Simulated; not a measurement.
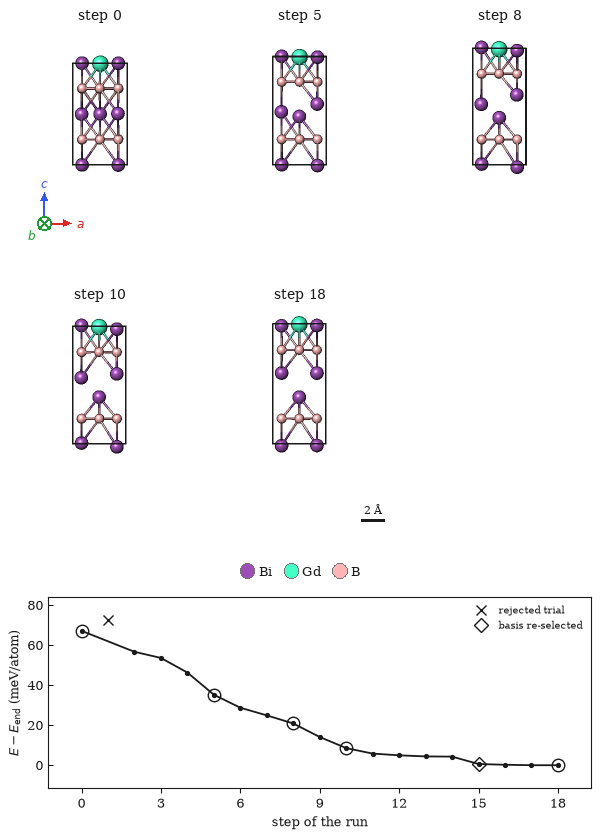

Frames of a relaxation of solid GdBi5B12 (a generated structure, set up in P1), marked on the history of the run. A ball-and-stick model of the cell of the calculation (origin shifted), seen along the b axis.

Level of theory: DFT PBE, scalar-relativistic, plane waves, PAW. (plane-wave cutoff 420 eV; k-point mesh 6 × 6 × 4; occupations gaussian; smearing width 0.05 eV; collinear spin; cell and atoms relaxed; force threshold 0.03 eV/Å; at most 45 steps)

What happens along the run?

The run was cut off at its time limit before the relaxation converged, so the last structure is only a point on the way. The atom that moves furthest relative to the cell is a Bi atom (1.19 Å along −c). By element the largest moves are Bi 1.19 Å, B 0.44 Å, Gd 0.04 Å. The volume changes by +11.1 %, with a = b 5.590 → 5.425 Å (−2.9 %), c 9.021 → 10.636 Å (+17.9 %). Some distances before and after: B–Bi 2.908 → 4.566 Å, B–Bi 2.939 → 4.565 Å, B–Bi 2.960 → 4.567 Å, B–Bi 2.872 → 4.427 Å. Bond angles that change, for instance: Bi–B–B 74.0° → 70.6°, Gd–B–B 131.7° → 128.5°, Bi–B–Bi 101.8° → 98.7°. The energy falls by 67.2 meV per atom in 16 accepted moves (18 points after the start). The largest force component goes from 0.51 to 0.016 eV/Å. Pressure: −1.36 GPa at the start and 0.16 GPa at the end. The line search rejected the trial step at point 1 of the run. At 1 point the geometry stayed and the basis and grid were re-selected for the new cell (energy shift of 3.7 meV per atom at most each time). Cost: 28 min on 8 threads of Arm Neoverse V1, with other jobs on the host, peak memory 2.9 GiB. From step 0 to 5: a Bi atom moves most (0.55 Å), volume +2.7 %, energy −31.9 meV per atom. From step 5 to 8: a Bi atom moves most (0.44 Å), volume +6.1 %, energy −14.4 meV per atom. From step 8 to 10: a Bi atom moves most (0.45 Å), energy −12.3 meV per atom. From step 10 to 18: a Bi atom moves most (0.29 Å), volume +1.9 %, energy −8.6 meV per atom.

| step | E − E(0), meV/atom | largest force component, eV/Å | pressure, GPa | volume, Å³/atom | note |
| --- | --- | --- | --- | --- | --- |
| 0 | 0.00 | 0.5136 | -1.36 | 13.560 |  |
| 1 | 5.41 | 1.1639 | 0.22 | 13.552 | rejected |
| 2 | -10.49 | 0.2850 | 0.44 | 13.481 |  |
| 3 | -13.55 | 0.4344 | 0.32 | 13.535 |  |
| 4 | -20.86 | 0.5353 | 0.24 | 13.654 |  |
| 5 | -31.92 | 0.4692 | -0.11 | 13.931 |  |
| 6 | -38.43 | 0.3147 | 0.86 | 14.074 |  |
| 7 | -42.26 | 0.3554 | -0.50 | 14.593 |  |
| 8 | -46.30 | 0.4005 | -0.90 | 14.788 |  |
| 9 | -53.06 | 0.4130 | 0.09 | 14.765 |  |
| 10 | -58.61 | 0.3167 | 0.19 | 14.776 |  |
| 11 | -61.36 | 0.2565 | 0.30 | 14.764 |  |
| 12 | -62.22 | 0.1648 | -0.32 | 14.808 |  |
| 13 | -62.77 | 0.0482 | 0.07 | 14.728 |  |
| 14 | -62.87 | 0.0157 | -0.04 | 14.754 |  |
| 15 | -66.56 | 0.0151 | 0.24 | 14.754 | same geometry, new basis |
| 16 | -66.94 | 0.0515 | -0.06 | 14.919 |  |
| 17 | -67.16 | 0.0527 | -0.11 | 15.021 |  |
| 18 | -67.17 | 0.0160 | 0.16 | 15.061 |  |
